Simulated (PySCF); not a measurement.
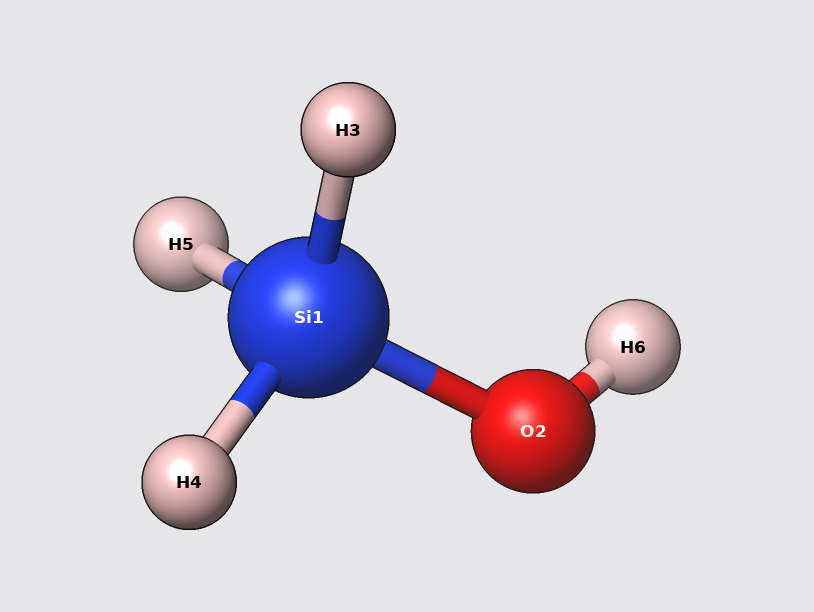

Atoms carry their numbers in the input. Computed geometry: PBE0-D4/def2-TZVP optimisation. No frequency run is at hand to confirm it as a minimum.

Describe the coordination of atom 1.

Si1 has 4 neighbours (O2 at 1.65, H3 at 1.49, H4 at 1.48, H5 at 1.49 Å); the arrangement is tetrahedral.

Describe the coordination of atom 2.

O2 has 2 neighbours (Si1 at 1.65, H6 at 0.96 Å); the arrangement is bent.

Time and hardware: the PBE0-D4/def2-TZVP relaxation behind this (6 atoms in its input) needed 5.8 s on 4 threads of AMD EPYC 9R45. The host was shared, so the time is rough.
